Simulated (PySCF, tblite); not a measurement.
**C4H10GeSi: a rotation path, then NMR shifts on frames**

Aim: move C4H10GeSi (`C#C[SiH2][GeH2][CH2]C`) away from its starting geometry and see how NMR shifts follow the geometry.

Programs: tblite 0.8.0 and PySCF 2.14.0, with density-fitted response routines of our own. Each step states its level of theory. These are calculated values for one molecule in the gas phase, unless marked as measured. Atoms count from 0, in the outputs and in this text.

## 1. Starting geometry

16 atoms, charge 0, multiplicity 1; geometry from: GFN2-xTB.

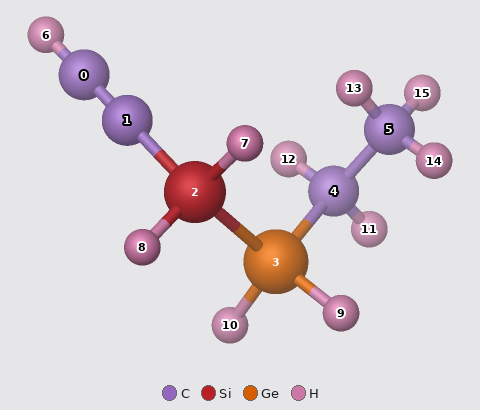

The starting geometry (carbon purple, silicon red, germanium orange, hydrogen pink), atoms numbered.

## 2. A band between two rotamers with GFN2-xTB

The job: settings as JSON, then the geometry in Å.

```
{"job": {"kind": "neb", "xc": "GFN2-xTB", "basis": "xTB", "atoms": [1, 2, 3, 4], "turn": 120}, "charge": 0, "multiplicity": 1}
C      3.235790     0.324083     1.008922
C      2.496322     0.523794     0.081551
Si     1.323690     0.772215    -1.327771
Ge    -0.411282    -0.801856    -1.156586
C     -1.295155    -0.896206     0.620578
C     -1.888634     0.441912     1.038555
H      3.892275     0.159625     1.815396
H      0.815586     2.147211    -1.232291
H      2.095451     0.622404    -2.566007
H     -1.511172    -0.538715    -2.167868
H      0.002342    -2.215179    -1.512033
H     -2.079884    -1.654199     0.595592
H     -0.565469    -1.222086     1.364634
H     -1.108254     1.196011     1.134263
H     -2.606527     0.787862     0.295979
H     -2.402677     0.362069     1.995674
```

Level: GFN2-xTB climbing-image nudged elastic band, gas phase.

The run is started by

```console
> OMP_NUM_THREADS=1 python probes_run.py task.json out
```

This one command runs all jobs of the session in turn.

What it wrote:

```text
image   E - E0 / eV
  0       0.0000
  1       0.0079
  2       0.0126
  3       0.0149
  4       0.0149
  5       0.0139
  6       0.0133
  7       0.0135
  8       0.0135
```

The final band, with the dihedral C1–Si2–Ge3–C4:

```
image  dihedral (°)  energy (eV)  energy (kcal/mol)
    0            51        0.000                0.0
    1            65        0.008                0.2
    2            80        0.013                0.3
    3            95        0.015                0.3
    4           110        0.015                0.3
    5           125        0.014                0.3
    6           140        0.013                0.3
    7           155        0.014                0.3
    8           171        0.014                0.3
```

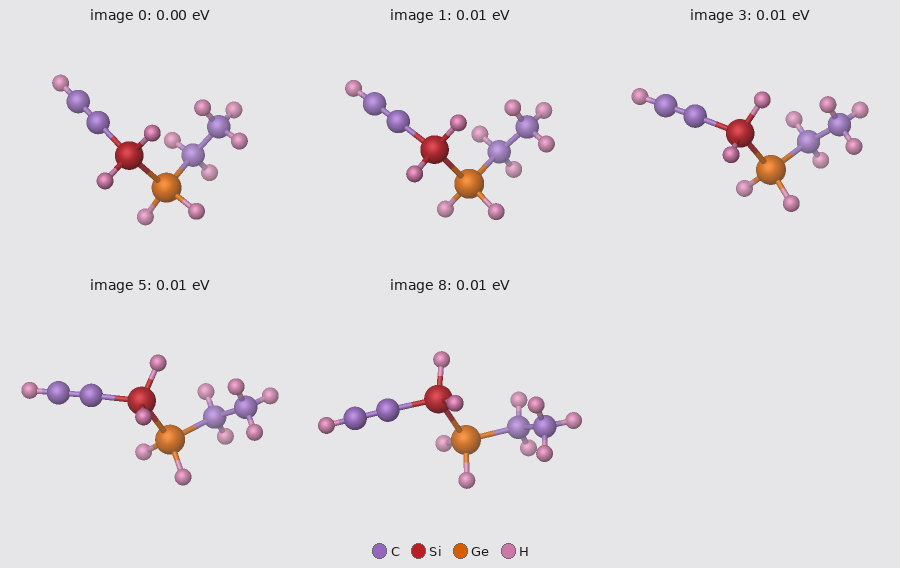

Images along the band.

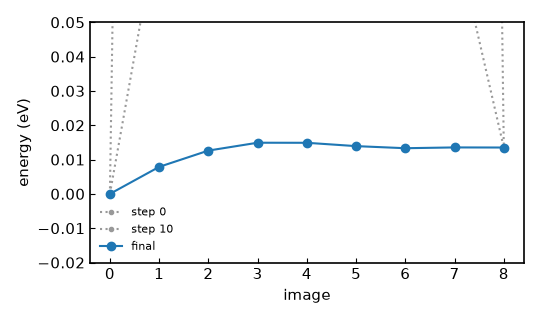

Energy along the band, early and final.

## 3. Shielding tensors: image 0, PBE0/pcSseg-1

The job: settings as JSON, then the geometry in Å.

```
{"job": {"kind": "nmr", "xc": "PBE0", "basis": "pcSseg-1", "pop": false}, "charge": 0, "multiplicity": 1}
C      3.235800     0.324100     1.008900
C      2.496300     0.523800     0.081600
Si     1.323700     0.772200    -1.327800
Ge    -0.411300    -0.801900    -1.156600
C     -1.295200    -0.896200     0.620600
C     -1.888600     0.441900     1.038600
H      3.892300     0.159600     1.815400
H      0.815600     2.147200    -1.232300
H      2.095500     0.622400    -2.566000
H     -1.511200    -0.538700    -2.167900
H      0.002300    -2.215200    -1.512000
H     -2.079900    -1.654200     0.595600
H     -0.565500    -1.222100     1.364600
H     -1.108300     1.196000     1.134300
H     -2.606500     0.787900     0.296000
H     -2.402700     0.362100     1.995700
```

Method: GIAO PBE0/pcSseg-1 NMR shielding, non-relativistic, gas phase.

What it wrote:

```text
coarse grid: 59272 points
cycle   1  E = -2523.9540104782  dE = -3.478e-01  |g| = 9.343e-01  |ddm| = 3.672e+00
cycle   2  E = -2523.9169002736  dE =  3.711e-02  |g| = 9.648e-01  |ddm| = 1.200e+00
cycle   3  E = -2524.0397255983  dE = -1.228e-01  |g| = 1.166e-01  |ddm| = 7.241e-01
cycle   4  E = -2524.0415632834  dE = -1.838e-03  |g| = 7.138e-02  |ddm| = 1.266e-01
cycle   5  E = -2524.0427497144  dE = -1.186e-03  |g| = 1.922e-02  |ddm| = 5.744e-02
cycle   6  E = -2524.0428457183  dE = -9.600e-05  |g| = 3.758e-03  |ddm| = 1.638e-02
cycle   7  E = -2524.0428491197  dE = -3.401e-06  |g| = 7.638e-04  |ddm| = 4.214e-03
final grid: 123520 points
cycle   8  E = -2524.0428904523  dE = -5.532e-08  |g| = 8.852e-04  |ddm| = 2.566e-03
cycle   9  E = -2524.0428903995  dE =  5.281e-08  |g| = 1.155e-03  |ddm| = 1.879e-03
cycle  10  E = -2524.0428906035  dE = -2.040e-07  |g| = 1.071e-04  |ddm| = 9.085e-04
cycle  11  E = -2524.0428906059  dE = -2.336e-09  |g| = 6.077e-05  |ddm| = 1.302e-04
cycle  12  E = -2524.0428906068  dE = -9.222e-10  |g| = 3.705e-06  |ddm| = 4.302e-05
converged SCF energy = -2524.0428906068

GIAO shielding tensors (ppm)
atom      isotropic    diamagn.    paramagn.     s11        s22        s33       span
  0 C       80.235     260.055    -179.820     -4.770     -3.105    248.579    253.349
  1 C      103.452     259.837    -156.385      8.122     11.550    290.684    282.562
  2 Si     446.692     879.607    -432.915    423.786    450.727    465.562     41.777
  3 Ge    1577.691    2758.271   -1180.580   1498.720   1530.686   1703.665    204.945
  4 C      178.247     251.332     -73.086    170.721    176.970    187.049     16.328
  5 C      172.238     248.402     -76.165    163.754    165.644    187.316     23.562
  6 H       29.729      32.872      -3.143     24.350     24.812     40.026     15.675
  7 H       27.211      27.743      -0.532     23.781     25.389     32.462      8.681
  8 H       27.343      26.586       0.757     23.162     25.514     33.353     10.191
  9 H       28.144      30.391      -2.246     21.710     22.977     39.746     18.036
 10 H       27.831      30.244      -2.413     21.243     22.416     39.835     18.592
 11 H       30.554      30.948      -0.394     24.791     28.677     38.196     13.405
 12 H       30.390      33.075      -2.684     25.882     28.520     36.768     10.886
 13 H       30.513      32.057      -1.544     25.035     30.584     35.919     10.884
 14 H       30.596      30.558       0.038     25.865     29.130     36.792     10.927
 15 H       30.160      29.018       1.143     24.958     26.984     38.539     13.580
```

It took 38 s on 1 thread of Arm Neoverse N1, shared host; peak memory 0.83 GiB.

The references, computed at this level on geometries of the same kind, shield at (ppm): 1H TMS 31.72, 13C TMS 186.9, 29Si TMS 349.2, 73Ge GeMe4 1331. Their shielding less the atom's gives the shift. The references are single molecules in the gas phase. Each atom is listed at this fixed geometry, with no averaging over motion; a spectrum would average atoms that exchange fast.

```
atoms                              environment  σ (ppm)  δ (ppm)
   C0                   terminal alkyne carbon     80.2    106.7
   C1                            alkyne carbon    103.5     83.5
   C5                            methyl carbon    172.2     14.7
   C4                     sp3 CH2 bonded to Ge    178.2      8.7
   H7    hydrogen on a silicon bonded to C, Ge    27.21     4.51
   H8    hydrogen on a silicon bonded to C, Ge    27.34     4.37
  H10  hydrogen on a germanium bonded to C, Si    27.83     3.89
   H9  hydrogen on a germanium bonded to C, Si    28.14     3.57
   H6     hydrogen on a terminal alkyne carbon    29.73     1.99
  H15              hydrogen on a methyl carbon    30.16     1.56
  H12      hydrogen on an sp3 CH2 bonded to Ge    30.39     1.33
  H13              hydrogen on a methyl carbon    30.51     1.20
  H11      hydrogen on an sp3 CH2 bonded to Ge    30.55     1.16
  H14              hydrogen on a methyl carbon    30.60     1.12
  Si2             silicon bonded to C, Ge, 2 H    446.7    -97.5
  Ge3           germanium bonded to C, Si, 2 H     1578     -247
```

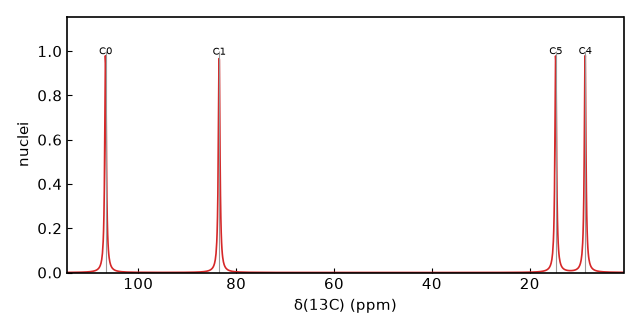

13C lines at the computed shifts, without couplings. Lines are broadened to a width of 0.39 ppm (Lorentzian).

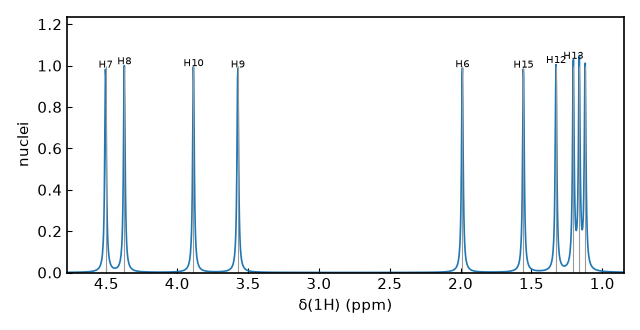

1H lines at the computed shifts, without couplings. Lines are broadened to a width of 0.01 ppm (Lorentzian).

## 4. Shielding tensors: image 1, PBE0/pcSseg-1

The job: settings as JSON, then the geometry in Å.

```
{"job": {"kind": "nmr", "xc": "PBE0", "basis": "pcSseg-1", "pop": false}, "charge": 0, "multiplicity": 1}
C      3.477700     0.186100     0.844500
C      2.621200     0.454700     0.043900
Si     1.300700     0.825300    -1.198100
Ge    -0.360600    -0.830200    -1.077200
C     -1.351800    -0.847700     0.643800
C     -2.044600     0.476100     0.934200
H      4.236700    -0.040700     1.537700
H      0.769100     2.155800    -0.864500
H      1.959900     0.874200    -2.508700
H     -1.391600    -0.717700    -2.182400
H      0.163200    -2.234900    -1.286200
H     -2.081600    -1.658800     0.640300
H     -0.645800    -1.069400     1.446200
H     -1.316500     1.282700     1.014300
H     -2.738600     0.727500     0.134100
H     -2.605100     0.425900     1.866800
```

With the program's defaults for keys left out, this is: GIAO PBE0/pcSseg-1 NMR shielding, non-relativistic, gas phase.

What it wrote:

```text
coarse grid: 59272 points
cycle   1  E = -2523.9536231812  dE = -3.457e-01  |g| = 9.351e-01  |ddm| = 3.673e+00
cycle   2  E = -2523.9168051562  dE =  3.682e-02  |g| = 9.653e-01  |ddm| = 1.207e+00
cycle   3  E = -2524.0397021747  dE = -1.229e-01  |g| = 1.160e-01  |ddm| = 7.251e-01
cycle   4  E = -2524.0414619237  dE = -1.760e-03  |g| = 7.192e-02  |ddm| = 1.261e-01
cycle   5  E = -2524.0426739971  dE = -1.212e-03  |g| = 1.894e-02  |ddm| = 5.764e-02
cycle   6  E = -2524.0427671061  dE = -9.311e-05  |g| = 3.719e-03  |ddm| = 1.630e-02
cycle   7  E = -2524.0427704672  dE = -3.361e-06  |g| = 7.706e-04  |ddm| = 4.199e-03
final grid: 123520 points
cycle   8  E = -2524.0427689405  dE = -3.944e-08  |g| = 9.247e-04  |ddm| = 2.675e-03
cycle   9  E = -2524.0427688843  dE =  5.617e-08  |g| = 1.199e-03  |ddm| = 1.988e-03
cycle  10  E = -2524.0427691116  dE = -2.273e-07  |g| = 8.239e-05  |ddm| = 9.551e-04
cycle  11  E = -2524.0427691132  dE = -1.561e-09  |g| = 4.413e-05  |ddm| = 1.208e-04
cycle  12  E = -2524.0427691137  dE = -4.984e-10  |g| = 4.364e-06  |ddm| = 3.062e-05
converged SCF energy = -2524.0427691137

GIAO shielding tensors (ppm)
atom      isotropic    diamagn.    paramagn.     s11        s22        s33       span
  0 C       80.558     260.036    -179.478     -4.756     -2.816    249.245    254.000
  1 C      103.102     259.084    -155.982      7.355     11.303    290.649    283.293
  2 Si     448.036     879.525    -431.489    424.569    453.318    466.221     41.652
  3 Ge    1574.514    2758.406   -1183.892   1501.300   1526.786   1695.457    194.157
  4 C      178.951     251.446     -72.494    171.571    177.476    187.807     16.236
  5 C      172.618     247.934     -75.316    164.325    166.208    187.321     22.996
  6 H       29.763      32.889      -3.127     24.422     24.761     40.105     15.682
  7 H       27.179      27.771      -0.592     23.699     25.629     32.209      8.511
  8 H       27.327      26.552       0.774     23.042     25.605     33.334     10.292
  9 H       28.114      30.388      -2.274     21.585     22.966     39.790     18.205
 10 H       27.834      30.399      -2.565     21.411     22.411     39.680     18.269
 11 H       30.567      30.958      -0.391     24.727     28.735     38.239     13.512
 12 H       30.475      33.101      -2.626     25.723     28.811     36.891     11.168
 13 H       30.503      31.633      -1.130     24.970     30.551     35.987     11.017
 14 H       30.662      30.236       0.425     25.903     29.149     36.933     11.030
 15 H       30.160      28.686       1.474     24.922     27.038     38.520     13.598
```

Run time: 37 s. Hardware: 1 thread of Arm Neoverse N1, shared host; peak memory 0.91 GiB.

This run: δ C0 106.4, C1 83.8, C5 14.3, C4 8.0, H7 4.54, H8 4.39 ppm.

(Part 1 of 2 ends here.)
